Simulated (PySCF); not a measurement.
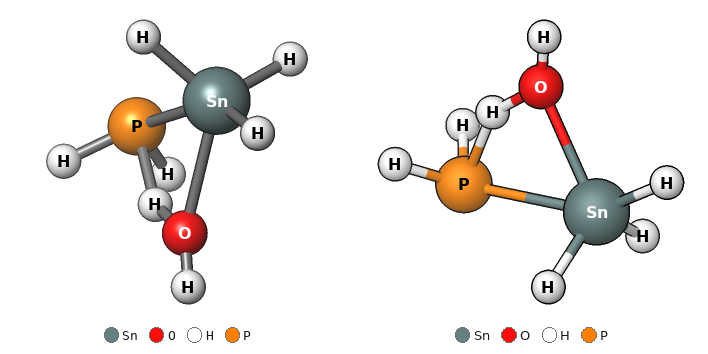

Figure made from data computed with PySCF.

The same structure drawn twice, from different directions.

Geometry: start.

Identify the structure.

Formula H₇OPSn.

Time and hardware: the PBE0-D4/def2-SVP run behind this (10 atoms in its input) took 1.7 min of wall time on 4 threads of Arm Neoverse V1. The host was shared, so the time is rough.
